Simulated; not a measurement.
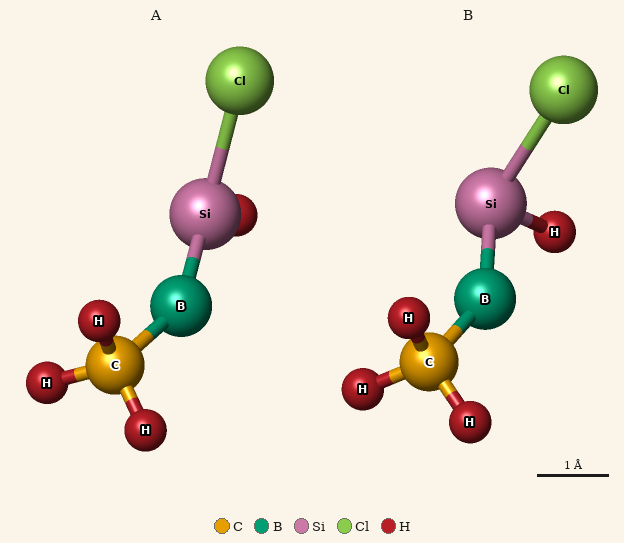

Two geometries of CH$_{4}$BClSi, drawn at one scale. One is the start of a relaxation, the other its converged end. The picture is a ball-and-stick view, seen from a free direction.

These are results of RKS B3LYP/STO-3G, not measurements. (no spin polarisation; force threshold 0.02 eV/Å; at most 50 steps)

Which geometry has the lower energy?

Answer. Structure B is the relaxed one. The run was meant to prepare an end point of a later path (hydrogen shift) calculation, from a guessed geometry; whether the relaxed structure still is that end point isn't judged here. The largest move after the best rigid fit is that of the Si atom, 0.43 Å. By element the largest moves are Si 0.43 Å, H 0.31 Å, Cl 0.28 Å, B 0.18 Å, C 0.06 Å. Among the contacts that change: Cl–Si 2.058 → 2.145 Å, B–Si 1.820 → 1.851 Å, C–H 1.093 → 1.107 Å, B–C 1.552 → 1.546 Å. Among the angles between lasting bonds that change: B–Si–H 133.8° → 109.2°, B–Si–Cl 118.9° → 104.9°, C–B–Si 153.5° → 151.4°. After 6 accepted moves (8 points after the start) the energy has fallen by 9.08 kcal/mol. Largest force component: 1.5 eV/Å at the start, 0.016 eV/Å at the end. The line search rejected the trial steps at points 5, 6 of the run, counted from 0.

Limits of the set-up: STO-3G is a minimal basis, so the numbers are rough.

Run time: the B3LYP/STO-3G relaxation behind this (8 atoms in its input) took 25 s (wall time) on one thread (processor not recorded). Command: `dft run input.yaml --threads 1 --pin off --max-ram 2048MiB --backend cpu --events-out ev --progress --plain --runs-dir out`. The program was a development build.
